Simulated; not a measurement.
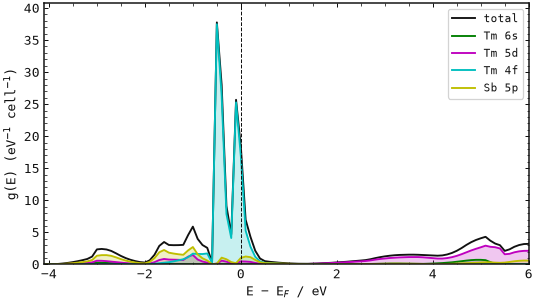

Density of states. Energies are counted from the Fermi level. The partial curves are projected on Löwdin-orthogonalised atomic shells.

This input was run:

```
crystal:
  lattice:
    - [0.0, 3.0526984986, 3.0526984986]
    - [3.0526984986, 0.0, 3.0526984986]
    - [3.0526984986, 3.0526984986, 0.0]
  atoms:
    - { symbol: Tm, position: [0.5, 0.5, 0.5] }
    - { symbol: Sb, position: [0.0, 0.0, 0.0] }
basis:
  ecutwfc: 500
  ecutrho_ratio: 4
kpoints:
  mp_grid: { grid: [4, 4, 4] }
hamiltonian:
  xc: r2scan
scf:
  occupations: { method: gaussian, width: 0.05 }
  n_extra_bands: 19
output:
  forces: true
  stress: true
  eigenvalues: true
  populations: true
  hubbard: { sites: [{ species: Tm, l: f }] }
  dos: { projected: true, de: 0.02 }
  write_density: true
  write_potential: true
  elf: true
  volumetric_format: npy
```

Launched with:
```bash
dft run input.yaml --threads 4 --pin off --max-ram 6144MiB --backend cpu --events-out ev --progress --plain --runs-dir out
```

Metal or insulator, and how many states lie at the Fermi level?

It is a metal. The density of states at the Fermi level isn't well fixed here: it changes fast, and within 0.3 eV it runs from 2.1 to 26 per eV and cell.

Where is the tallest peak in the window, and which states make it?

The tallest peak in the window is at −0.5 eV; by projected weight it is Tm 4f almost alone.

The open f shell carries no moment in this run, so this isn't likely the ground state. Spin-orbit coupling is left out, which matters for Tm. The k mesh is coarse, so the curve is spiky and fine features aren't converged.

Run time: the r2SCAN single point behind this (2 atoms in its input) needed 7.9 s (wall time) on 4 threads of Arm Neoverse V1, with a peak memory of 0.47 GiB. The host was shared, so the time is rough. The program was a development build.
